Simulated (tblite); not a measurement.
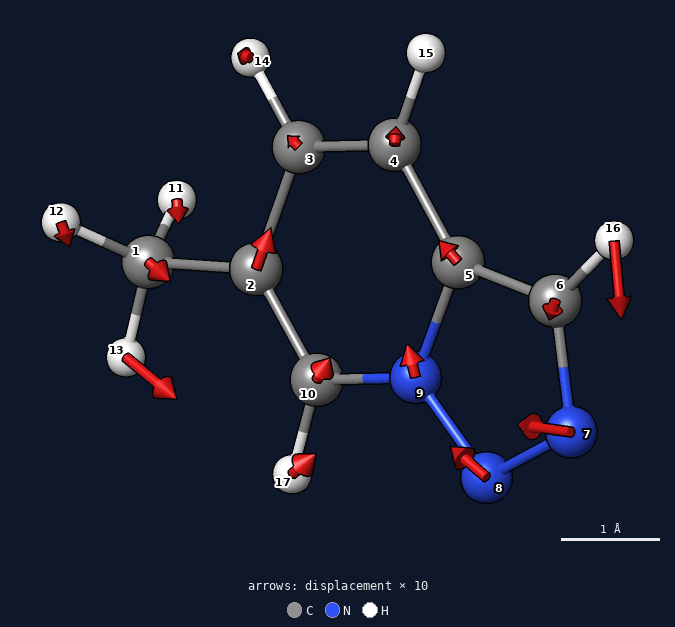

This is a relaxation of C₇H₇N₃. The starting structure is drawn; red arrows show the displacements, 10 times their true length. The two geometries are superimposed by the best rigid fit.

The picture is a ball-and-stick view, seen from a free direction.

Method: GFN2-xTB geometry optimisation, gas phase (tblite 0.8.0). 

Question: Describe the change and its energy.

Answer: The largest moves after the best rigid fit, 0.083 Å, are those of N7, H13 and H16. Largest moves by element: H 0.083 Å, N 0.082 Å, C 0.047 Å. Among the contacts that change: C2–C3 1.461 → 1.422 Å, N7–N8 1.329 → 1.290 Å, N9–C10 1.384 → 1.354 Å, C6–N7 1.361 → 1.331 Å. Bond angles that change, for instance: C1–C2–C10 124.0° → 121.4°, N8–N9–C10 129.2° → 127.1°, C1–C2–C3 117.4° → 119.5°. The energy falls by 4.28 kcal/mol in 27 geometry steps.
